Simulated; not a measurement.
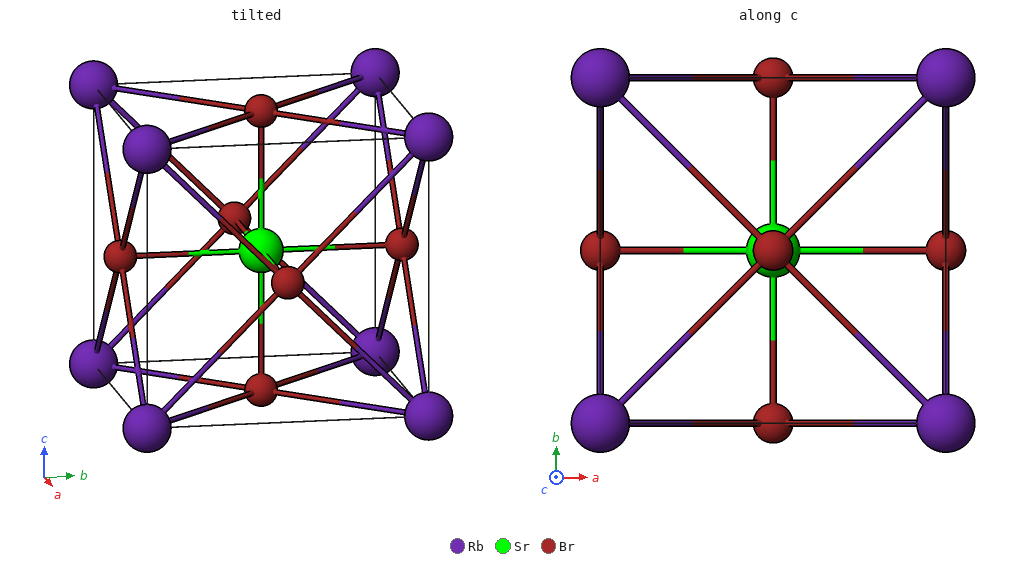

Ball-and-stick drawing of the structure, looking slightly off an axis and along the c axis. The edges of the conventional unit cell are marked.

RbSrBr3, cubic perovskite, space group Pm-3m (No. 221), a = 5.946 Å, b = 5.946 Å, c = 5.946 Å, α = 90.00°, β = 90.00°, γ = 90.00°. Source of the structure: a structure type filled with these elements by a generator (whether the compound takes this form wasn't checked). Earlier steps of the study may have refined or changed the cell and positions. It was run through an electronic-structure code as a DFT input.

This one geometry was computed with an electronic-structure code (DFT, plane waves, PAW) at three levels of theory: HSE06, PBE and r2SCAN. It was relaxed beforehand with r2SCAN.

> How does the band gap change with the level of theory?

PBE: a gap of 3.92 eV, indirect; r2SCAN: a gap of 4.60 eV, indirect; HSE06: a gap of 5.04 eV, indirect.

> Collect the results in a table.

| level | cutoff (eV) | k-mesh of the run's cell | gap (eV) | pressure (GPa) |
| --- | --- | --- | --- | --- |
| HSE06 | 420 | 4×4×4 | 5.04 | 0.2 |
| PBE | 420 | 4×4×4 | 3.92 | 0.5 |
| r2SCAN | 500 | 4×4×4 | 4.60 | 0.0 |

Gaps are taken on the k-mesh, the band path or extra points of each run.

Wall times with 5 atoms in the input: PBE single point, 9.4 s; r2SCAN single point, 23 s; HSE06 single point, 7.4 min. They ran on 2 threads (processor not recorded). The times give a sense of scale, and aren't a controlled comparison. The program was a development build.
